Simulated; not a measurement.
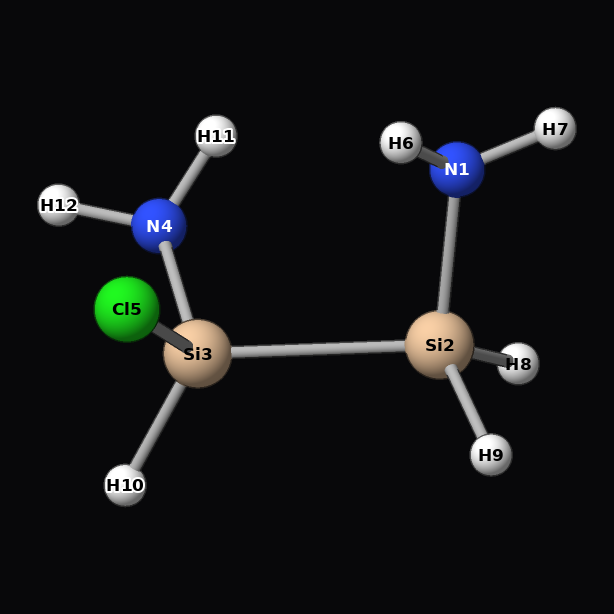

The questions are on Mulliken charges. The geometry was computed by an optimisation with PBE-D4/def2-SVP. No frequency run is at hand to confirm it as a minimum. Properties computed with RKS PBE-D4/def2-SVP.

Give the Mulliken charges atom by atom.

```json
{"atom": "N1", "value (e)": "−0.36"}
{"atom": "Si2", "value (e)": "0.27"}
{"atom": "Si3", "value (e)": "0.36"}
{"atom": "N4", "value (e)": "−0.32"}
{"atom": "Cl5", "value (e)": "−0.29"}
{"atom": "H6", "value (e)": "0.13"}
{"atom": "H7", "value (e)": "0.13"}
{"atom": "H8", "value (e)": "−0.06"}
{"atom": "H9", "value (e)": "−0.07"}
{"atom": "H10", "value (e)": "−0.05"}
{"atom": "H11", "value (e)": "0.13"}
{"atom": "H12", "value (e)": "0.13"}
```

Mulliken values depend strongly on the basis set and can even reverse the polarity of a bond.

Time and hardware: the run behind this (12 atoms in its input) took 36 s on 4 threads of Arm Neoverse V2. The host was shared, so the time is rough. The program was a development build.
